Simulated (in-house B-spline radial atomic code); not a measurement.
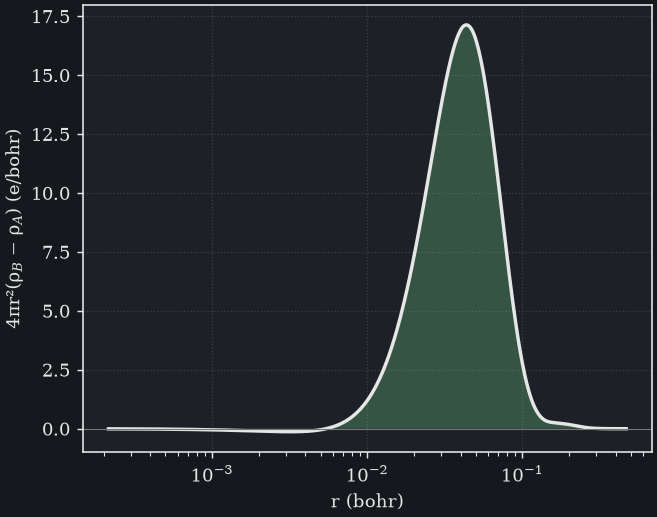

Two charge states of neptunium were computed: Np⁸²⁺ in [He] 2s2 2p5 3s2 (2p1/2: 1, 2p3/2: 4); Np⁸³⁺ in [He] 2s2 2p4 3s2 (2p1/2: 1, 2p3/2: 3). All numbers are computed, not measured: Dirac-Hartree-Fock, average of configuration, Fermi nucleus, basis-set limit (an in-house B-spline radial code).

The plot shows the radial density of run B less that of run A; on the logarithmic r axis, areas aren't charges.

Which run is A and which is B? Where does the charge move?

Answer. A is Np⁸³⁺ in [He] 2s2 2p4 3s2 (2p1/2: 1, 2p3/2: 3); B is Np⁸²⁺ in [He] 2s2 2p5 3s2 (2p1/2: 1, 2p3/2: 4). B holds 1.0 electrons more than A where the difference is positive (most at r = 0.043 bohr) and hardly less anywhere, a net change of +1. The energy of B less that of A is −25.93 keV.

Timing: of two timed runs behind this, the shorter took 0.22 s of wall time and the longer 0.23 s, on one thread (processor not recorded).
